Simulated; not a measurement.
# W2NCl2 MXene monolayer in a perpendicular field

Aim: how the W2NCl2 MXene monolayer screens a field along its normal, and what the field does to its bands. A positive field points along +c.

Main program and level: unnamed code; plane-wave DFT, PBE-D3(BJ), built-in PAW.

## (1) Starting point

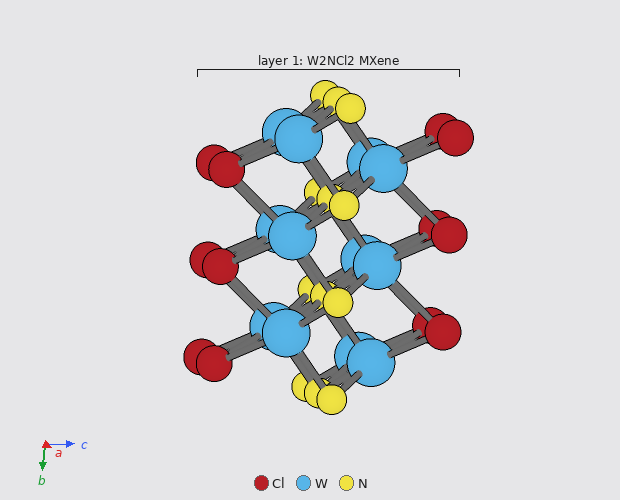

Start, viewed from the side, with the c axis across the page; chlorine red, tungsten blue, nitrogen yellow. 2×3×1 cells are drawn. Some periodic images of atoms are drawn too.

The cell holds 5 atoms: 2 Cl, 2 W and 1 N. Cell: a = 3.054 Å, b = 3.054 Å, c = 42.792 Å, α = 90.0°, β = 90.0°, γ = 120.0°. Vacuum lies along c.

## (2) Relaxing the slab

The starting cell is a guess, so the in-plane lattice and the atoms are relaxed first, with the slab cut off from its images along the normal.

Input file input.yaml:

```yaml
crystal:
  lattice:
    - [3.053908, 0.0, 0.0]
    - [-1.526954, 2.6447619088, 0.0]
    - [0.0, 0.0, 42.7923365952]
  atoms:
    - { symbol: Cl, position: [0.3333333333, 0.6666666667, 0.4311519648] }
    - { symbol: W, position: [0.6666666667, 0.3333333333, 0.471840969], spin: 1.0 }
    - { symbol: "N", position: [0.0, 0.0, 0.5] }
    - { symbol: W, position: [0.3333333333, 0.6666666667, 0.528159031], spin: 1.0 }
    - { symbol: Cl, position: [0.6666666667, 0.3333333333, 0.5688480352] }
  periodic: [true, true, false]
magnetization:
  spin_polarized: true
kpoints:
  mp_grid: { grid: [12, 12, 1] }
hamiltonian:
  xc: pbe
  dispersion: d3bj
scf:
  occupations: { method: fermi_dirac, width: 0.05 }
  convergence: { dr2_threshold: 1.0e-09 }
relax:
  f_tol: 0.004
  max_steps: 90
  cell: {}
output:
  write_potential: true
  write_density: true
  volumetric_format: npy
```

Command:

```console
dft run input.yaml --threads 2 --pin off --max-ram 3072MiB --backend cpu --events-out ev --progress --plain --runs-dir out
```

Numbers of over 12 decimals in the logs are rounded to 6 here.

Output:

```text
Warning: relax.cell: scf.convergence.dr2_threshold = 1e-9 eV is looser than the 1.97967771843e-10 eV advised for a relaxation that steers and ends on the stress (1e-10 eV for each atom of the cell: 5, times the square of relax.cell.stress_2d_tol = 0.05 N/m over 15.9 Å (the atoms' height at the walk's start and 5 Å past either face), 3.146e-2 GPa, over a crystal's default 0.05). What an SCF threshold leaves in a stress goes as its square root, and in the free energy as the threshold itself, and one threshold admits the most on a small cell: [figures from the program's tests cut] Set scf.convergence.dr2_threshold to 1.97967771843e-10 eV or tighter. [rest of the remark cut]
Engine: dft, x86_64-unknown-linux-gnu
Pseudopotentials: kind: paw
Pseudopotential: Cl, paw, valence charge 7, recommended cutoff 420 eV (normal), Cl.paw
Pseudopotential: W, paw, valence charge 14, recommended cutoff 420 eV (normal), W.paw
Pseudopotential: N, paw, valence charge 5, recommended cutoff 420 eV (normal), N.paw
Functional definition: PBE
  parameter kappa = 0.804
  parameter beta = 0.066725
  exchange = pbe_x(kappa = kappa, mu = beta*pi^2/3)
  correlation = pbe_c(beta = beta)
Crystal: 5 atoms, lattice volume = 345.628 Å³
Basis set: ecut = 420 eV, 6707 PW (Γ), exchange–correlation on 48×48×576 points (8 copies of the dense FFT grid, shifted against one another)
Bands: 30, of which v1, the nominal top of the filled ones, is band 24 counted from 1 (23 counted from 0)
Symmetry: 12 space group operations
Space group: P-3m1 (ITA 164), of the structure as read, at distance tolerance 7.0e-5 Å
Magnetic group: BNS 164.85 (UNI 1315), of the structure as read, at distance tolerance 7.0e-5 Å
k-points: 19 of 144
Non-local potential: Cl, projectors of the file, l = 0: 2, l = 1: 2, l = 2: 2
Non-local potential: W, projectors of the file, l = 0: 3, l = 1: 2, l = 2: 2, l = 3: 1
Non-local potential: N, projectors of the file, l = 0: 2, l = 1: 2, l = 2: 1
PAW form: soft (Blöchl's): semilocal exchange-correlation on the pseudo side does not see the compensation charge
PAW one-centre angular grid: Cl, 110 points (default); XC on 64 Gauss nodes
PAW one-centre angular grid: W, 590 points (default); XC on 64 Gauss nodes
PAW one-centre angular grid: N, 110 points (default); XC on 64 Gauss nodes
Initial density: superposition of atomic densities (neutral atoms: chi_scale 0, normalization atom)
Starting moments: Σ|m| = 2 μB on 2 of 5 sites
Initial wavefunctions: pseudopotential atomic-orbital guess
Functional: x = pbe(κ = 0.804, μ = 0.219515), c = pbe(β = 0.066725)
SCF iter   1: F=—  HF=-23315.392902 eV  |F-HF|=—  |Δ(HF+E_count)|=         —  Δρ=2.37e-2 (↑2.37e-2 ↓2.13e-2)  dr2=1.21e1  dr2_m=8.59e-2  M=1.053 μB ∫|m|=1.069 μB  β_m=0.30  ethr=3.10e-3  ⟨swp⟩=17.2  Hψ=9657  notcnv=0
Mixer restart at iter 1: flushing history
preconditioner: auto → LDOS  [metal: Δε(μ)=0.030 eV  Ē_g=10.393 eV  σ=0.050 eV  W_gap=0.15  n_scr=26 (ndim 8)  ℏωp=11.1 eV  f_vac=0.777  D(μ)=4.20/eV (n_scr^D=20)]
spin=Collinear: LDOS preconditioning applied to the charge; magnetization (m = ρ↑ − ρ↓) channel mixes plain (no charge-response kernel on spin).
SCF iter   2: F=—  HF=-23314.592958 eV  |F-HF|=—  |Δ(HF+E_count)|=   8.00e-1  Δρ=1.84e-2 (↑1.84e-2 ↓1.68e-2)  dr2=7.47e0  dr2_m=5.56e-2  M=0.954 μB ∫|m|=0.968 μB  β_m=0.65  ethr=3.10e-3  ⟨swp⟩=3.2  Hψ=1935  notcnv=0  defer=22
SCF iter   3: F=—  HF=-23313.541297 eV  |F-HF|=—  |Δ(HF+E_count)|=    1.05e0  Δρ=4.36e-3 (↑3.90e-3 ↓4.36e-3)  dr2=1.71e-1  dr2_m=5.44e-3  M=0.474 μB ∫|m|=0.484 μB  β_m=0.70  ethr=3.10e-3  ⟨swp⟩=5.5  Hψ=3557  notcnv=0  defer=22
SCF iter   4: F=—  HF=-23313.558388 eV  |F-HF|=—  |Δ(HF+E_count)|=         —  Δρ=2.48e-3 (↑2.48e-3 ↓2.47e-3)  dr2=1.24e-2  dr2_m=1.83e-2  M=0.185 μB ∫|m|=0.200 μB  β_m=0.70  ethr=3.64e-4  ⟨swp⟩=5.5  Hψ=3386  notcnv=0  defer=15
SCF iter   5: F=—  HF=-23313.558606 eV  |F-HF|=—  |Δ(HF+E_count)|=   2.18e-4  Δρ=1.22e-3 (↑1.11e-3 ↓1.22e-3)  dr2=7.01e-4  dr2_m=4.17e-3  M=0.105 μB ∫|m|=0.114 μB  β_m=0.85  ethr=2.63e-5  ⟨swp⟩=3.5  Hψ=2679  notcnv=0  defer=15
SCF iter   6: F=—  HF=-23313.559242 eV  |F-HF|=—  |Δ(HF+E_count)|=   6.36e-4  Δρ=2.22e-4 (↑2.22e-4 ↓2.19e-4)  dr2=5.25e-5  dr2_m=1.42e-4  M=0.026 μB ∫|m|=0.029 μB  β_m=0.88  ethr=1.49e-6  ⟨swp⟩=3.7  Hψ=3002  notcnv=0  defer=15
SCF iter   7: F=—  HF=-23313.559345 eV  |F-HF|=—  |Δ(HF+E_count)|=   1.03e-4  Δρ=6.81e-5 (↑6.81e-5 ↓6.76e-5)  dr2=3.35e-5  dr2_m=1.13e-5  M=0.008 μB ∫|m|=0.009 μB  β_m=0.82  ethr=1.12e-7  ⟨swp⟩=4.2  Hψ=3119  notcnv=0  defer=15
SCF iter   8: F=—  HF=-23313.559347 eV  |F-HF|=—  |Δ(HF+E_count)|=   2.34e-6  Δρ=2.29e-5 (↑2.29e-5 ↓1.74e-5)  dr2=3.25e-6  dr2_m=8.06e-7  M=0.002 μB ∫|m|=0.002 μB  β_m=0.81  ethr=7.13e-8  ⟨swp⟩=3.1  Hψ=2479  notcnv=0  defer=15
SCF iter   9: F=—  HF=-23313.559349 eV  |F-HF|=—  |Δ(HF+E_count)|=   2.29e-6  Δρ=8.71e-6 (↑5.02e-6 ↓8.71e-6)  dr2=6.43e-7  dr2_m=4.98e-8  M=0.000 μB ∫|m|=0.000 μB  β_m=0.80  ethr=6.92e-9  ⟨swp⟩=3.4  Hψ=2785  notcnv=0  defer=15
SCF iter  10: F=—  HF=-23313.559349 eV  |F-HF|=—  |Δ(HF+E_count)|=   1.46e-7  Δρ=2.21e-6 (↑2.21e-6 ↓1.73e-6)  dr2=1.62e-8  dr2_m=9.14e-9  M=0.000 μB ∫|m|=0.000 μB  β_m=0.79  ethr=1.37e-9  ⟨swp⟩=3.7  Hψ=2828  notcnv=0  defer=15
SCF iter  11: F=—  HF=-23313.559349 eV  |F-HF|=—  |Δ(HF+E_count)|=   6.45e-8  Δρ=7.55e-7 (↑7.55e-7 ↓6.33e-7)  dr2=3.81e-10  dr2_m=1.45e-9  M=0.000 μB ∫|m|=0.000 μB  β_m=0.89  ethr=3.45e-11  ⟨swp⟩=3.6  Hψ=2867  notcnv=0  defer=15
SCF iter  12: F=—  HF=-23313.559349 eV  |F-HF|=—  |Δ(HF+E_count)|=   1.14e-8  Δρ=1.68e-7 (↑1.32e-7 ↓1.68e-7)  dr2=1.71e-11  dr2_m=6.82e-11  M=0.000 μB ∫|m|=0.000 μB  β_m=0.95  ethr=1.00e-12  ⟨swp⟩=4.5  Hψ=3406  notcnv=0  defer=15
SCF iter  13: F=-23313.559349 eV  HF=-23313.559349 eV  |F-HF|=2.98e-10  |Δ(HF+E_count)|=  5.20e-10  Δρ=2.14e-8 (↑2.14e-8 ↓1.85e-8)  dr2=9.17e-13  dr2_m=9.76e-13  M=-0.000 μB ∫|m|=0.000 μB  ethr=1.00e-12  ⟨swp⟩=10.0  Hψ=9352  notcnv=0
WARN: the starting moments were not kept: the SCF closed with an absolute magnetisation of 1.3e-6 μB, where they sum to 2 μB in size (2 sites). That is at most 0.1 of that sum. Measured as dr2_m measures the in/out step, that magnetisation stands 2.5e-13 eV from none, at or under the dr2_threshold of 1.0e-9 eV: it is no larger than a step whose dr2_m would equal this threshold. The system may hold no moment; this SCF [...]
SCF 1 converged in 13 iterations: F = -23313.559349 eV  dr2 = 9.17e-13
  greatest PAW one-centre occupation: 0.999 electrons in one spin orbital (limit 2), on the W atom at site 3 (counted from 0), in its partial waves of l = 0
[...]
relax step   6: F+E_penalty+E_count = -23314.26617429 eV  Δ(F+E_penalty+E_count) = -7.523e-4 eV  max|allowed force component| = 1.983e-3 eV/Å  Δτ_max = 0.0056 Å  P = +0.009 N/m  Ω = 316.728 Å³  energy of the carried Pulay correction = +6.447e-3 eV  fix = [c, alpha, beta]  reactions: c +0.000 N/m  (7 SCF iters, accepted)
[...]
relax step   7: F+E_penalty+E_count = -23314.26214932 eV  Δ(F+E_penalty+E_count) = +4.025e-3 eV  max|allowed force component| = 2.242e-3 eV/Å  Δτ_max = 0.0000 Å  P = -0.089 N/m  Ω = 316.728 Å³  fix = [c, alpha, beta]  reactions: c -0.000 N/m  stress off target by 8.87e-2 N/m on what of the cell is left free  SCF on the basis re-selected at this cell (its energy is not comparable with the rows above)  (6 SCF iters)
[...]
relax step   8: F+E_penalty+E_count = -23314.26219483 eV  Δ(F+E_penalty+E_count) = -4.551e-5 eV  max|allowed force component| = 9.467e-4 eV/Å  Δτ_max = 0.0007 Å  P = +0.008 N/m  Ω = 316.575 Å³  energy of the carried Pulay correction = +3.437e-5 eV  fix = [c, alpha, beta]  reactions: c +0.000 N/m  (6 SCF iters, accepted)
iter 1 solved again at ethr=1.42e-7 eV; its pass at ethr=3.10e-3 eV (dr2=6.66e-5 eV) is discarded
SCF iter   1: F=—  HF=-23314.261982 eV  |F-HF|=—  |Δ(HF+E_count)|=         —  Δρ=6.66e-7 (↑6.37e-7 ↓6.66e-7)  dr2=2.00e-9  dr2_m=1.03e-11  M=0.000 μB ∫|m|=0.000 μB  β_m=0.65  ethr=1.42e-7  ⟨swp⟩=7.6  Hψ=15847  notcnv=0
eigensolver tolerance schedule: the retry pair's looser diagonalisation over-reported the residual by 33276.07 of it (diagonalisation noise at an unbounded share of the residual, at the tolerance the schedule requests for it); recorded, not acted on — ethr = c·dr2/N_el stays at c = 1.0e-1
preconditioner: auto → LDOS  [metal: Δε(μ)=0.065 eV  Ē_g=9.572 eV  σ=0.050 eV  W_gap=0.29  n_scr=24 (ndim 8)  ℏωp=11.6 eV  f_vac=0.762  D(μ)=2.24/eV (n_scr^D=14)]
spin=Collinear: LDOS preconditioning applied to the charge; magnetization (m = ρ↑ − ρ↓) channel mixes plain (no charge-response kernel on spin).
SCF iter   2: F=—  HF=-23314.262155 eV  |F-HF|=—  |Δ(HF+E_count)|=   1.73e-4  Δρ=3.75e-7 (↑3.75e-7 ↓3.58e-7)  dr2=1.30e-9  dr2_m=2.88e-12  M=0.000 μB ∫|m|=0.000 μB  β_m=0.37  ethr=4.26e-12  ⟨swp⟩=8.3  Hψ=6244  notcnv=0
SCF iter   3: F=—  HF=-23314.262155 eV  |F-HF|=—  |Δ(HF+E_count)|=   3.29e-9  Δρ=2.35e-7 (↑2.35e-7 ↓2.24e-7)  dr2=2.80e-10  dr2_m=2.70e-12  M=0.000 μB ∫|m|=0.000 μB  β_m=0.69  ethr=2.76e-12  ⟨swp⟩=2.6  Hψ=1658  notcnv=0
SCF iter   4: F=-23314.262155 eV  HF=-23314.262155 eV  |F-HF|=3.78e-10  |Δ(HF+E_count)|=  5.86e-10  Δρ=1.09e-7 (↑1.04e-7 ↓1.09e-7)  dr2=9.27e-11  dr2_m=1.40e-13  M=0.000 μB ∫|m|=0.000 μB  ethr=1.00e-12  ⟨swp⟩=14.4  Hψ=10942  notcnv=0
the starting moments were not kept: the SCF closed with an absolute magnetisation of 8.3e-7 μB, where they sum to 2 μB in size (2 sites). That is at most 0.1 of that sum. Measured as dr2_m measures the in/out step, that magnetisation stands 6.1e-14 eV from none, at or under the dr2_threshold of 1.0e-9 eV: it is no larger than a step whose dr2_m would equal this threshold.
SCF 9 converged in 4 iterations: F = -23314.262155 eV  dr2 = 9.27e-11
relax step   9: F+E_penalty+E_count = -23314.26215464 eV  Δ(F+E_penalty+E_count) = +4.020e-5 eV  max|allowed force component| = 9.503e-4 eV/Å  Δτ_max = 0.0000 Å  P = +0.007 N/m  Ω = 316.575 Å³  fix = [c, alpha, beta]  reactions: c +0.000 N/m  stress off target by 7.39e-3 N/m on what of the cell is left free  SCF on the basis re-selected at this cell (its energy is not comparable with the rows above)  (4 SCF iters)
basis re-selected at this cell: Δ(F+E_penalty+E_count) = +4.020e-5 eV, ΔP = -0.000 N/m vs the last step (what re-selecting the basis moved, of the pressure what is left beyond the Pulay correction that the steps carried, after the strain that the cell walked since its last selection, with what the two solves' SCF thresholds leave and, on support functions, any second-order correction that the steps lacked; it is no m [...]
WARN: The input density's exchange-correlation potential varies sharply where the density is thin. Do not read a vacuum level from v_tot or v_xc, or from such a field of the output density. On a cell that repeats whose density bears no net charge and no dipole along the vacuum's axis use v_es (v_loc + v_h of the components); under efield.dipole_correction with no amplitude use v_es + v_field, which holds any external [...]
SCF converged after 4 iterations
Magnetization: 0.0000 μB (23.5000 up, 23.5000 down)
Absolute magnetization: 0.0000 μB (∫|ρ↑−ρ↓|, with the PAW one-centre terms)
Spin contamination: 0.0000 ħ² per cell (⟨S²⟩ above its minimum at these occupations)
Per-site moments (μB) at R_I (Å): [(-1.2158030769939468e-8, 1.038866), (1.789078658576141e-7, 0.912500), (-2.452935635925235e-8, 0.912500), (1.7890786585175872e-7, 0.912500), (-1.2158030800630618e-8, 1.038866)]
Free energy (F): -23314.262155 eV
Harris-Foulkes:  -23314.262155 eV  (|F-HF|=3.78e-10)
Internal energy: -23314.243758 eV  (E = F + TS)
E sigma→0 (E₀):  -23314.252956 eV
Entropy (-TS):   -0.018397 eV (-3.679 meV/atom)
Fermi energy:    -3.883228 eV
--- Per-component energies (eV) ---
  E_band       = -1185.029650
  E_kinetic    = 1361.833918
  E_local      = -223551.957031  (includes V_loc(G=0)·N_el)
  E_nonlocal   = 104.980469
  E_hartree    = 110981.767612
  E_xc         = -809.441316
  E_vxc        = -800.048986  (∫ρ·V_xc dr)
  E_paw        = -18571.060154  (= ΣΔE_a)
  E_vpaw       = -263.373835  (= ΣTr[D̂ρ^β])
  E_aug_tail   = 0.000165  (compensation charges beyond the density's cutoff)
  E_ewald      = 107171.361888
  E_disp       = -1.729309  (pairwise vdW)
  E_smearing   = -0.018397  (= −TS)
  E_closure    = -0.000000  (closes the sum)
  Σ components = -23314.262155   (vs F -23314.262155, Δ=0.00e0)
--- Forces (eV/Å), atoms counted from 1 ---
  atom   1  Cl     0.00000000    -0.00000000    -0.00095025
  atom   2  W      0.00000000     0.00000000    -0.00033845
  atom   3  N      0.00000000    -0.00000000     0.00000000
  atom   4  W      0.00000000    -0.00000000     0.00033845
  atom   5  Cl     0.00000000     0.00000000     0.00095025
  max |Σ_I F_I| component: 2.78e-17 eV/Å
--- 2D stress c σ (N/m, compression-positive) ---
        0.007386       0.000000       0.000000
        0.000000       0.007386      -0.000000
        0.000000      -0.000000       0.000000
  P = ½ c Tr σ = 0.0074 N/m
--- Band table (eV; the first three rows and the last of 38) ---
  k-point 0 ↑: bands = [... 20 lower, -6.3299, -5.0583, -5.0583, -5.0186, -3.9868, -3.9868, -3.1270, -3.1270, ... 2 higher]
  k-point 1 ↑: bands = [... 20 lower, -6.5881, -5.4215, -4.9075, -4.7922, -4.1115, -3.8229, -3.0375, -3.0007, ... 2 higher]
  k-point 2 ↑: bands = [... 20 lower, -7.0127, -6.0374, -4.6829, -4.4613, -4.4469, -3.4669, -2.8118, -2.4178, ... 2 higher]
  k-point 18 ↓: bands = [... 20 lower, -5.2342, -4.6195, -4.3588, -4.3588, -2.5616, -2.5616, -1.5902, -1.0726, ... 2 higher]
  the weakly bound empty levels are not read free of the cell's end (no_gap_told)
--- Relaxed structure (7 steps of the walk, 7 accepted, 2 SCFs on fresh bases) ---
  F+E_penalty+E_count = -23314.26215464 eV   max|allowed force component| = 9.503e-4 eV/Å   (the final SCF, on the basis selected at the relaxed cell)
  cell:  # Å, volume = 316.5748 Å³
    - [2.922738, 0.0, 0]
    - [-1.461369, 2.531165, 0]
    - [0, 0, 42.7923365952]
  atoms:
    - { symbol: Cl, position: [0.333333, 0.666667, 0.422885] }
    - { symbol: W, position: [0.666667, 0.333333, 0.466574] }
    - { symbol: N, position: [0, 0, 0.5] }
    - { symbol: W, position: [0.333333, 0.666667, 0.533426] }
    - { symbol: Cl, position: [0.666667, 0.333333, 0.577115] }
```

Wall time 5.8 min (2 threads of AMD EPYC (Zen 3), shared host); peak memory 0.84 GiB; 10 min of CPU time.

Step by step:

| step | energy less that of the first step (eV) | largest force component (eV/Å) | volume (Å³) |
| --- | --- | --- | --- |
| 1 | 0.0000 | 1.1698 | 345.63 |
| 2 | -0.4766 | 0.6025 | 337.33 |
| 3 | -0.6915 | 0.1770 | 311.59 |
| 4 | -0.7026 | 0.1516 | 318.96 |
| 5 | -0.7061 | 0.1262 | 316.63 |
| 6 | -0.7068 | 0.0020 | 316.73 |
| 7* | -0.7028 | 0.0022 | 316.73 |
| 8 | -0.7028 | 0.0009 | 316.57 |
| 9* | -0.7028 | 0.0009 | 316.57 |

Relaxation steps marked * repeat the geometry before them on a plane-wave basis chosen anew for their cell, so energy and pressure can jump there.

The run keeps the 12 symmetry operations that it works with, so distortions that break them were not tested.

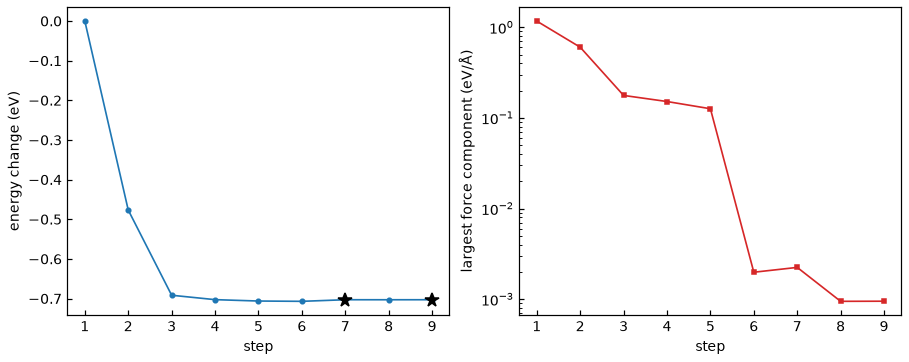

Energy and largest force along the relaxation. Stars mark steps on a basis chosen anew.

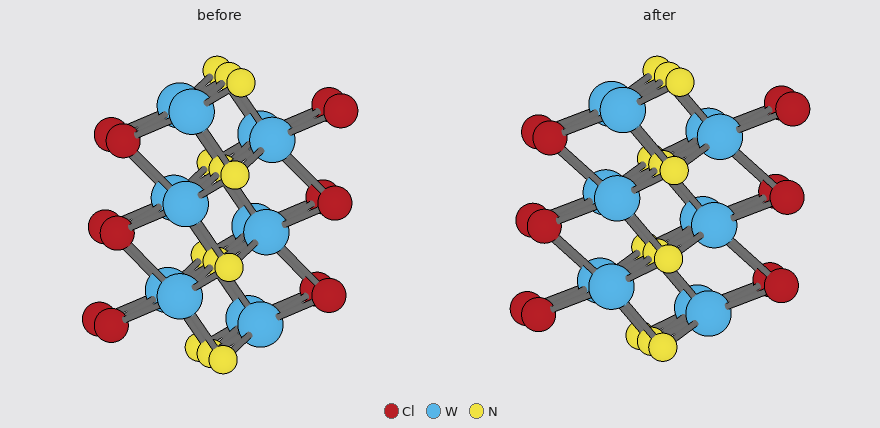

The structure before and after the relaxation, drawn at the same scale.

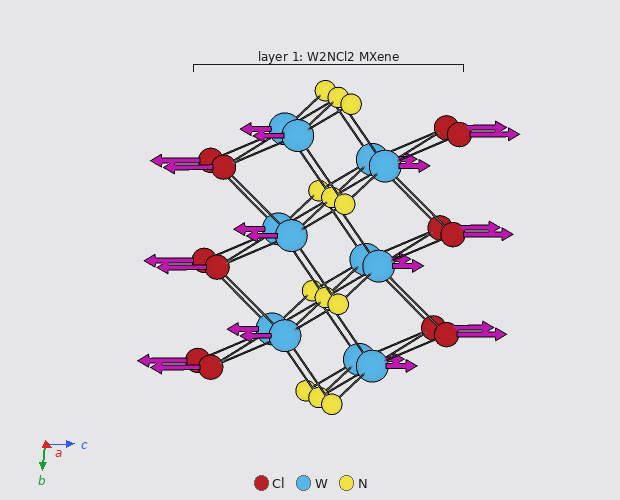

Displacements in the relaxation, exaggerated, measured against the changing cell; the longest in the cell stands for 0.35 Å. 2×3×1 cells are drawn. Some periodic images of atoms are drawn too.

| cell as run | before | after | change |
| --- | --- | --- | --- |
| a (Å) | 3.054 | 2.923 | -4.3 % |
| b (Å) | 3.054 | 2.923 | -4.3 % |

The atoms that moved most (Å, along periodic axes as changes of fractional coordinates times the final cell, across vacuum about the mean position):

| atom | dx | dy | dz | length |
| --- | --- | --- | --- | --- |
| Cl1 | 0.000 | 0.000 | -0.354 | 0.354 |
| Cl5 | 0.000 | 0.000 | 0.354 | 0.354 |
| W2 | 0.000 | 0.000 | -0.225 | 0.225 |
| W4 | 0.000 | 0.000 | 0.225 | 0.225 |

Final coordinates:

```xyz
5
Lattice="2.9227 0.0000 0.0000 -1.4614 2.5312 0.0000 0.0000 0.0000 42.7923" Properties=species:S:1:pos:R:3
Cl    0.0000    1.6874   18.0962
W     1.4614    0.8437   19.9658
N     0.0000    0.0000   21.3962
W     0.0000    1.6874   22.8266
Cl    1.4614    0.8437   24.6961
```

This step gave:

```yaml
energy_at_zero_smearing: -23314.2530 eV
```

The lattice constant a goes from 3.054 to 2.923 Å.

[end of part 1 of 2]

[Logs are printed without paths, hosts, clocks, repeated set-up lines and the standing remarks that a program may print on its own settings, such as how far it seeks lower states.]

[Hosts, paths, dates, database ids (printed as entryN), source tags and the programs' standing remarks are cut or masked in the printed files.]

[Maps of the electrostatic potential energy from the program leave out the sawtooth potential of an applied field or a dipole correction, so their vacuum need not be flat; planar profiles and work functions include it.]
